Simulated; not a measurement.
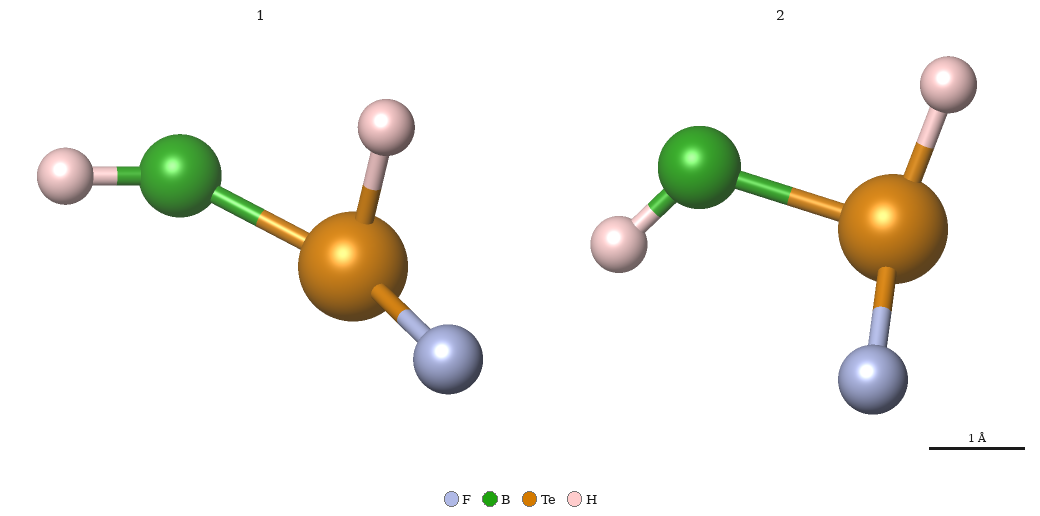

Two geometries of BH₂TeF, drawn at one scale. One is the start of a relaxation, the other its converged end. The picture is a ball-and-stick view, seen at a tilt.

Computed with an electronic-structure code, RKS PBE-D4/def2-SVP. Set-up: force threshold 0.03 eV/Å; at most 250 steps.

Question: Which of the two is the end point?

Answer: Structure 1 is the relaxed one. Over 10 geometry steps the energy falls by 124.9 kJ/mol. Largest force component: 2.4 eV/Å at the start, 0.019 eV/Å at the end. The atom that moves furthest after the best rigid fit is the F atom (1.05 Å). By element the largest moves are F 1.05 Å, H 0.80 Å, Te 0.46 Å, B 0.44 Å. Near-neighbour distances that change, for instance: F–Te 1.980 → 2.070 Å, B–Te 2.143 → 2.108 Å, H–Te 1.658 → 1.691 Å, B–H 1.196 → 1.216 Å. Among the angles between lasting bonds that change: F–Te–H 131.2° → 88.4°, F–Te–B 100.3° → 142.5°, Te–B–H 118.8° → 145.8°.

Run time: the run behind this (5 atoms in its input) took 17 s on 2 threads of Intel Xeon Platinum 8259CL. The command was `dft run in.yaml --threads 2 --pin off --events-out ev --progress --plain --max-ram 4352MiB`. The host was shared with other jobs. The program was a development build.
